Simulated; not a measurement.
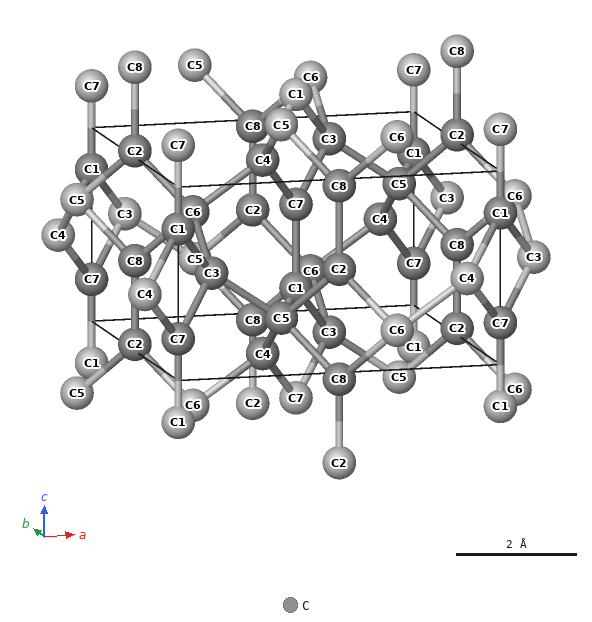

**Figure 1.** The input geometry of the first run (ball-and-stick view of the cell 2 times as large as that of the calculation, set on its symmetry axes, seen slightly off an axis; neighbours outside the cell are drawn fainter; atoms are numbered from 1 in the order of the input). Near neighbours in the crystal (not all of them lie inside the picture): C has 3 C at 1.43 to 1.46 Å; C has 4 C at 1.46 to 1.47 Å.

**C: a changed input and its effect**

System: C (I4₁22, 8 atoms in the cell).
Method of the first run: DFT PBE, scalar-relativistic, plane waves, PAW, spin-polarised.

The structure was made by a generator, so it may or may not be a known phase. Text and figures count atoms from 1; the logs count them from 0 in places.

### Input file, the first run
```yaml
crystal:
  lattice:
    - [-2.80045085, 2.80045085, 1.65214939]
    - [2.80045085, -2.80045085, 1.65214939]
    - [2.80045085, 2.80045085, -1.65214939]
  atoms:
    - { symbol: C, position: [0.78413379, 0.78413379, 0.0], spin: 1.0 }
    - { symbol: C, position: [0.53413379, 0.03413379, 0.5], spin: 1.0 }
    - { symbol: C, position: [0.64157299, 0.64157299, 0.28314599], spin: 1.0 }
    - { symbol: C, position: [0.35842701, 0.35842701, 0.71685401], spin: 1.0 }
    - { symbol: C, position: [0.39157299, 0.60842701, 0.5], spin: 1.0 }
    - { symbol: C, position: [0.10842701, 0.89157299, 0.5], spin: 1.0 }
    - { symbol: C, position: [0.21586621, 0.21586621, 0.0], spin: 1.0 }
    - { symbol: C, position: [0.96586621, 0.46586621, 0.5], spin: 1.0 }
basis:
  ecutwfc: 420
kpoints:
  mp_grid: { grid: [6, 6, 6] }
hamiltonian:
  xc: pbe
scf:
  occupations: { method: gaussian, width: 0.1 }
  lower_state_search: "off"
output:
  forces: true
  stress: true
  eigenvalues: true
  populations: true
magnetization:
  spin_polarized: true
```

Command:
```bash
dft run input.yaml --threads 1 --pin off --max-ram 2560MiB --backend cpu --events-out ev --progress --plain --runs-dir out
```

Hardware: 1 thread of AMD EPYC (Zen 5), 16 GiB of memory available, shared host.

### Output, shortened to warnings, some set-up lines, iterations and results (the first run)
```
WARN: the starting moments were not kept: the SCF closed with an absolute magnetisation of 1.4e-6 μB, where they sum to 8 μB in size (8 sites). That is at most 0.1 of that sum. Measured as dr2_m measures the in/out step, that magnetisation stands 2.5e-13 eV from none, at or under the dr2_threshold of 1.0e-7 eV: it is no larger than a step whose dr2_m would equal this threshold. The system may …
Basis set: ecut = 420 eV, 1005 PW (Γ), exchange–correlation on 60×60×60 points (8 copies of the dense FFT grid, shifted against one another)
Symmetry: 8 space group operations
k-points: 30 of 216 (time reversal used)
Initial density: superposition of atomic densities (chi_scale 0.1, normalization cell)
[...]
SCF iter   1: F=—  HF=-1992.444558 eV  |F-HF|=—  |Δ(HF+E_count)|=         —  Δρ=1.31e-1 (↑8.25e-2 ↓1.31e-1)  dr2=8.09e0  dr2_m=3.46e0  M=0.934 μB ∫|m|=0.934 μB  β_m=0.30  …
SCF iter   2: F=—  HF=-1992.763589 eV  |F-HF|=—  |Δ(HF+E_count)|=   3.19e-1  Δρ=9.58e-2 (↑5.92e-2 ↓9.58e-2)  dr2=4.79e0  dr2_m=1.77e0  M=0.775 μB ∫|m|=0.775 μB  β_m=0.30  …
SCF iter   3: F=—  HF=-1991.626347 eV  |F-HF|=—  |Δ(HF+E_count)|=    1.14e0  Δρ=4.53e-2 (↑4.47e-2 ↓4.53e-2)  dr2=1.48e-1  dr2_m=9.18e-1  M=0.610 μB ∫|m|=0.610 μB  β_m=0.30  …
SCF iter   4: F=—  HF=-1992.056157 eV  |F-HF|=—  |Δ(HF+E_count)|=   4.30e-1  Δρ=3.38e-2 (↑3.31e-2 ↓3.38e-2)  dr2=9.49e-2  dr2_m=5.06e-1  M=0.457 μB ∫|m|=0.458 μB  β_m=0.30  …
SCF iter   5: F=—  HF=-1992.313033 eV  |F-HF|=—  |Δ(HF+E_count)|=   2.57e-1  Δρ=2.54e-2 (↑2.42e-2 ↓2.54e-2)  dr2=1.06e-2  dr2_m=2.90e-1  M=0.294 μB ∫|m|=0.295 μB  β_m=0.30  …
[... 6 lines ...]
SCF iter  12: F=—  HF=-1992.589326 eV  |F-HF|=—  |Δ(HF+E_count)|=   5.80e-7  Δρ=1.19e-5 (↑1.12e-5 ↓1.19e-5)  dr2=5.90e-7  dr2_m=8.93e-9  M=-0.000 μB ∫|m|=0.000 μB  β_m=0.97  …
SCF iter  13: F=-1992.589327 eV  HF=-1992.589327 eV  |F-HF|=6.63e-9  |Δ(HF+E_count)|=   3.55e-7  Δρ=3.26e-6 (↑3.26e-6 ↓2.84e-6)  dr2=1.12e-8  dr2_m=3.25e-9  M=-0.000 μB …
SCF iter  14: F=-1992.589327 eV  HF=-1992.589327 eV  |F-HF|=2.38e-10  |Δ(HF+E_count)|=   1.03e-8  Δρ=7.59e-7 (↑5.52e-7 ↓7.59e-7)  dr2=1.50e-10  dr2_m=1.88e-10  M=0.000 μB …
SCF iter  15: F=-1992.589327 eV  HF=-1992.589327 eV  |F-HF|=2.73e-12  |Δ(HF+E_count)|=  3.70e-10  Δρ=6.29e-8 (↑6.29e-8 ↓5.47e-8)  dr2=1.82e-12  dr2_m=1.23e-12  M=0.000 μB …
SCF 1 converged in 15 iterations: F = -1992.589327 eV  dr2 = 1.82e-12
SCF converged after 15 iterations
Magnetization: 0.0000 μB (16.0000 up, 16.0000 down)
Absolute magnetization: 0.0000 μB (∫|ρ↑−ρ↓|, with the PAW one-centre terms)
Spin contamination: 0.0000 ħ² per cell (⟨S²⟩ above its minimum at these occupations)
Per-site moments (μB) at R_I (Å): [(-5.969400374707693e-8, 0.5884613248356345), (-5.969400377689374e-8, 0.5884613248356346), (8.407422265004892e-8, 0.6032888197017754), (8.407422268843499e-8, 0.6032888197017753), (8.40742226713802e-8, 0.6032888197017753), (8.40742226554017e-8, 0.6032888197017754), …
Free energy (F): -1992.589327 eV
Harris-Foulkes:  -1992.589327 eV  (|F-HF|=2.73e-12)
Internal energy: -1992.584025 eV  (E = F + TS)
E sigma→0 (E₀):  -1992.586676 eV
Entropy (-TS):   -0.005302 eV (-0.663 meV/atom)
Fermi energy:    12.448352 eV
--- Per-component energies (eV) ---
  E_band       = 55.356045
  E_kinetic    = 756.932859
  E_local      = -924.097685  (includes V_loc(G=0)·N_el)
  E_nonlocal   = 221.202504
  E_hartree    = 271.058184
  E_xc         = -391.362238
  E_vxc        = -485.708998  (∫ρ·V_xc dr)
  E_paw        = -795.308260  (= ΣΔE_a)
  E_vpaw       = -55.089068  (= ΣTr[D̂ρ^β])
  E_aug_tail   = 0.000060  (compensation charges beyond the density's cutoff)
  E_ewald      = -1131.009449
  E_smearing   = -0.005302  (= −TS)
  E_closure    = 0.000000  (closes the sum)
  Σ components = -1992.589327   (vs F -1992.589327, Δ=0.00e0)
--- Forces (eV/Å), atoms counted from 1 ---
  atom   1  C     -0.00000000    -0.00000000     4.19347349
  atom   2  C     -0.00000000    -0.00000000     4.19347349
  atom   3  C     -3.70446452    -3.70446452     0.00000000
  atom   4  C      3.70446452     3.70446452     0.00000000
  atom   5  C      3.70446452    -3.70446452     0.00000000
  atom   6  C     -3.70446452     3.70446452    -0.00000000
  atom   7  C     -0.00000000     0.00000000    -4.19347349
  atom   8  C     -0.00000000     0.00000000    -4.19347349
  max |Σ_I F_I| component: 1.78e-15 eV/Å
--- Stress (GPa, compression-positive) ---
       73.291642       0.000000       0.000000
        0.000000      73.291642       0.000000
        0.000000       0.000000      15.321051
  P = ⅓ Tr σ = 53.9681 GPa (539.681 kbar)
--- Löwdin populations: 8 sites ---
  site symbol       q [e]    m [muB]
     0      C      3.9684    -0.0000
     1      C      3.9684    -0.0000
     2      C      3.9698     0.0000
     3      C      3.9698     0.0000
     4      C      3.9698     0.0000
     5      C      3.9698     0.0000
     6      C      3.9684    -0.0000
     7      C      3.9684    -0.0000
  spilling = 0.007728 (of n_electrons = 32.000000)
```

The input of the second run differs as follows (lines with − go, lines with + come):
```diff
-    - [-2.80045085, 2.80045085, 1.65214939]
-    - [2.80045085, -2.80045085, 1.65214939]
-    - [2.80045085, 2.80045085, -1.65214939]
+    - [-3.1603231677, 3.1603231677, 1.6662291512]
+    - [3.1603231677, -3.1603231677, 1.6662291512]
+    - [3.1603231677, 3.1603231677, -1.6662291512]
-    - { symbol: C, position: [0.78413379, 0.78413379, 0.0], spin: 1.0 }
-    - { symbol: C, position: [0.53413379, 0.03413379, 0.5], spin: 1.0 }
-    - { symbol: C, position: [0.64157299, 0.64157299, 0.28314599], spin: 1.0 }
-    - { symbol: C, position: [0.35842701, 0.35842701, 0.71685401], spin: 1.0 }
-    - { symbol: C, position: [0.39157299, 0.60842701, 0.5], spin: 1.0 }
-    - { symbol: C, position: [0.10842701, 0.89157299, 0.5], spin: 1.0 }
-    - { symbol: C, position: [0.21586621, 0.21586621, 0.0], spin: 1.0 }
-    - { symbol: C, position: [0.96586621, 0.46586621, 0.5], spin: 1.0 }
+    - { symbol: C, position: [0.7976709782, 0.7976709782, 0.0], spin: 1.0 }
+    - { symbol: C, position: [0.5476709782, 0.0476709782, 0.5], spin: 1.0 }
+    - { symbol: C, position: [0.6230576254, 0.6230576254, 0.2461152508], spin: 1.0 }
+    - { symbol: C, position: [0.3769423746, 0.3769423746, 0.7538847492], spin: 1.0 }
+    - { symbol: C, position: [0.3730576254, 0.6269423746, 0.5], spin: 1.0 }
+    - { symbol: C, position: [0.1269423746, 0.8730576254, 0.5], spin: 1.0 }
+    - { symbol: C, position: [0.2023290218, 0.2023290218, 0.0], spin: 1.0 }
+    - { symbol: C, position: [0.9523290218, 0.4523290218, 0.5], spin: 1.0 }
```

Predict how the results change.

With the same functional and potentials, the second run lies 512.2 meV per atom lower. The pressure goes from 53.97 to 0.12 GPa. The largest force goes from 5.239 to 0.022 eV/Å. The volume per atom goes from 6.48 to 8.32 Å³. The SCF takes 16 iterations against 15. The plane waves at Γ go from 1005 to 1277.

### Output, shortened to warnings, some set-up lines, iterations and results (the second run)
```
WARN: the starting moments were not kept: the SCF closed with an absolute magnetisation of 9.8e-7 μB, where they sum to 8 μB in size (8 sites). That is at most 0.1 of that sum. Measured as dr2_m measures the in/out step, that magnetisation stands 9.3e-14 eV from none, at or under the dr2_threshold of 1.0e-7 eV: it is no larger than a step whose dr2_m would equal this threshold. The system may …
Basis set: ecut = 420 eV, 1277 PW (Γ), exchange–correlation on 64×64×64 points (8 copies of the dense FFT grid, shifted against one another)
Symmetry: 8 space group operations
k-points: 30 of 216 (time reversal used)
Initial density: superposition of atomic densities (chi_scale 0.1, normalization cell)
[...]
SCF iter   1: F=—  HF=-1997.118957 eV  |F-HF|=—  |Δ(HF+E_count)|=         —  Δρ=1.14e-1 (↑7.04e-2 ↓1.14e-1)  dr2=9.49e0  dr2_m=3.17e0  M=0.909 μB ∫|m|=0.915 μB  β_m=0.30  …
SCF iter   2: F=—  HF=-1997.068457 eV  |F-HF|=—  |Δ(HF+E_count)|=   5.05e-2  Δρ=8.22e-2 (↑4.96e-2 ↓8.22e-2)  dr2=5.12e0  dr2_m=1.61e0  M=0.774 μB ∫|m|=0.777 μB  β_m=0.30  …
SCF iter   3: F=—  HF=-1995.937278 eV  |F-HF|=—  |Δ(HF+E_count)|=    1.13e0  Δρ=4.29e-2 (↑3.57e-2 ↓4.29e-2)  dr2=4.89e-1  dr2_m=8.67e-1  M=0.546 μB ∫|m|=0.549 μB  β_m=0.30  …
SCF iter   4: F=—  HF=-1996.227822 eV  |F-HF|=—  |Δ(HF+E_count)|=   2.91e-1  Δρ=2.93e-2 (↑2.77e-2 ↓2.93e-2)  dr2=9.12e-2  dr2_m=4.83e-1  M=0.382 μB ∫|m|=0.386 μB  β_m=0.30  …
SCF iter   5: F=—  HF=-1996.437133 eV  |F-HF|=—  |Δ(HF+E_count)|=   2.09e-1  Δρ=2.08e-2 (↑2.06e-2 ↓2.08e-2)  dr2=5.11e-2  dr2_m=2.53e-1  M=0.320 μB ∫|m|=0.323 μB  β_m=0.30  …
[... 7 lines ...]
SCF iter  13: F=-1996.686878 eV  HF=-1996.686878 eV  |F-HF|=1.97e-8  |Δ(HF+E_count)|=   1.99e-6  Δρ=8.71e-6 (↑8.71e-6 ↓7.60e-6)  dr2=9.31e-8  dr2_m=2.08e-8  M=0.000 μB …
SCF iter  14: F=-1996.686878 eV  HF=-1996.686878 eV  |F-HF|=6.06e-9  |Δ(HF+E_count)|=   5.49e-8  Δρ=1.59e-6 (↑1.59e-6 ↓1.54e-6)  dr2=4.83e-9  dr2_m=6.60e-10  M=-0.000 μB …
SCF iter  15: F=-1996.686878 eV  HF=-1996.686878 eV  |F-HF|=5.53e-10  |Δ(HF+E_count)|=   6.95e-9  Δρ=4.30e-7 (↑3.60e-7 ↓4.30e-7)  dr2=3.12e-10  dr2_m=4.06e-11  M=0.000 μB …
SCF iter  16: F=-1996.686878 eV  HF=-1996.686878 eV  |F-HF|=9.78e-12  |Δ(HF+E_count)|=  6.52e-10  Δρ=5.04e-8 (↑5.04e-8 ↓4.94e-8)  dr2=3.85e-12  dr2_m=6.89e-13  M=0.000 μB …
SCF 1 converged in 16 iterations: F = -1996.686878 eV  dr2 = 3.85e-12
SCF converged after 16 iterations
Magnetization: 0.0000 μB (16.0000 up, 16.0000 down)
Absolute magnetization: 0.0000 μB (∫|ρ↑−ρ↓|, with the PAW one-centre terms)
Spin contamination: 0.0000 ħ² per cell (⟨S²⟩ above its minimum at these occupations)
Per-site moments (μB) at R_I (Å): [(-3.251288252983398e-8, 0.5562587485239516), (-3.2512882555335404e-8, 0.5562587485239516), (1.7216397621775855e-8, 0.6109978503089869), (1.7216397672278725e-8, 0.6109978503089868), (1.7216397623445446e-8, 0.610997850308987), (1.7216397640560167e-8, …
Free energy (F): -1996.686878 eV
Harris-Foulkes:  -1996.686878 eV  (|F-HF|=9.78e-12)
Internal energy: -1996.677837 eV  (E = F + TS)
E sigma→0 (E₀):  -1996.682358 eV
Entropy (-TS):   -0.009041 eV (-1.130 meV/atom)
Fermi energy:    8.094048 eV
--- Per-component energies (eV) ---
  E_band       = -27.228516
  E_kinetic    = 716.269552
  E_local      = -1084.681504  (includes V_loc(G=0)·N_el)
  E_nonlocal   = 216.657435
  E_hartree    = 323.854920
  E_xc         = -380.940434
  E_vxc        = -471.721488  (∫ρ·V_xc dr)
  E_paw        = -792.382157  (= ΣΔE_a)
  E_vpaw       = -51.462399  (= ΣTr[D̂ρ^β])
  E_aug_tail   = 0.000054  (compensation charges beyond the density's cutoff)
  E_ewald      = -995.455703
  E_smearing   = -0.009041  (= −TS)
  E_closure    = -0.000000  (closes the sum)
  Σ components = -1996.686878   (vs F -1996.686878, Δ=0.00e0)
--- Forces (eV/Å), atoms counted from 1 ---
  atom   1  C     -0.00000000     0.00000000    -0.02186596
  atom   2  C     -0.00000000    -0.00000000    -0.02186596
  atom   3  C      0.00313175     0.00313175     0.00000000
  atom   4  C     -0.00313175    -0.00313175     0.00000000
  atom   5  C     -0.00313175     0.00313175     0.00000000
  atom   6  C      0.00313175    -0.00313175     0.00000000
  atom   7  C     -0.00000000     0.00000000     0.02186596
  atom   8  C     -0.00000000    -0.00000000     0.02186596
  max |Σ_I F_I| component: 4.16e-17 eV/Å
--- Stress (GPa, compression-positive) ---
        0.048436       0.000000       0.000000
        0.000000       0.048436       0.000000
        0.000000       0.000000       0.260073
  P = ⅓ Tr σ = 0.1190 GPa (1.190 kbar)
--- Löwdin populations: 8 sites ---
  site symbol       q [e]    m [muB]
     0      C      3.9533    -0.0000
     1      C      3.9533    -0.0000
     2      C      3.9832     0.0000
     3      C      3.9832     0.0000
     4      C      3.9832     0.0000
     5      C      3.9832     0.0000
     6      C      3.9533    -0.0000
     7      C      3.9533    -0.0000
  spilling = 0.007926 (of n_electrons = 32.000000)
```

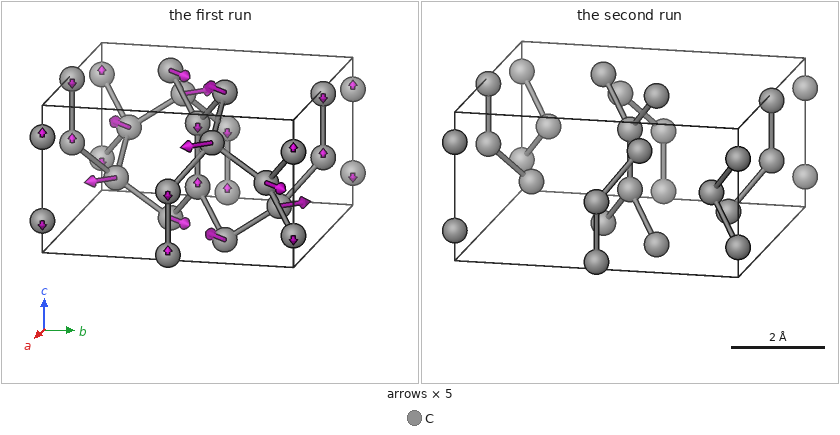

**Figure 2.** The two input geometries at one scale (ball-and-stick view of the cell 2 times as large as that of the calculation, set on its symmetry axes, seen slightly off an axis). The pink arrows on the first give the shifts of the atoms relative to the cell, with their mean removed, magnified 5 times. The largest moves relative to the cell, 0.17 Å, are those of C atoms. (The mean shift of all atoms is removed.) The volume changes by +28.4 %, with a = b 5.601 → 6.321 Å (+12.9 %), c 3.304 → 3.332 Å (+0.9 %). Among the contacts that change: C–C 1.469 → 1.808 Å, C–C 1.427 → 1.349 Å, C–C 1.463 → 1.481 Å.

### The two runs side by side

| quantity | the first run | the second run |
| --- | --- | --- |
| outcome | converged | converged |
| free energy per atom (eV) | −249.0737 | −249.5859 |
| energy per atom, smearing taken to zero (eV) | −249.0733 | −249.5853 |
| gap on the mesh (eV) | 0.00 | 0.00 |
| net moment of the cell (μB) | 0.00 | 0.00 |
| absolute moment of the cell (μB) | 0.00 | 0.00 |
| pressure (GPa) | 53.97 | 0.12 |
| volume per atom (Å³) | 6.48 | 8.32 |
| largest force (eV/Å) | 5.239 | 0.022 |
| SCF iterations | 15 | 16 |
| irreducible k-points | 30 | 30 |
| plane waves at Γ | 1005 | 1277 |
| wall time (shared host) | 5.2 s | 6.2 s |

For both runs: Warnings: some starting moments were not kept.
